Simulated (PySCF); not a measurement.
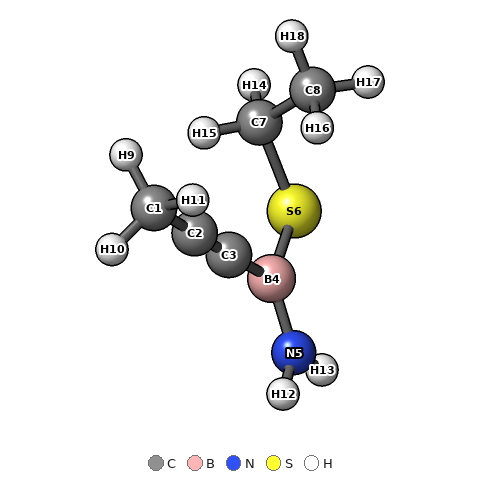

Structure of C₅H₁₀BNS, SMILES CC#CB(N)SCC.

Kohn-Sham orbital energies near the frontier, CAM-B3LYP/def2-SVPD in PySCF 2.14.0, at a GFN2-xTB geometry (no frequency check), isolated molecule; empty levels in grey, levels within 0.03 eV side by side.

> Where do the frontier orbitals lie?

HOMO at −7.82 eV, LUMO at 0.75 eV, 8.57 eV apart.

> How far below the HOMO does the next level lie?

1.00 eV.

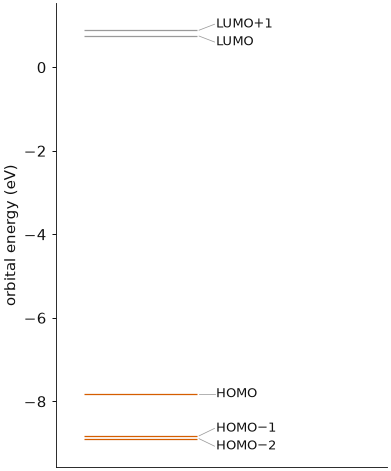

Known limits of this run: the tight-binding geometry is rougher than a DFT one and adds to the error; one conformer of a flexible molecule; empty levels above zero depend strongly on the basis.

Time and hardware: the TDDFT CAM-B3LYP/def2-SVPD run behind this (18 atoms in its input) needed 91 s on one thread of Arm Neoverse V1, with a peak memory of 1.2 GiB. The host was shared with other jobs, which can slow a run.
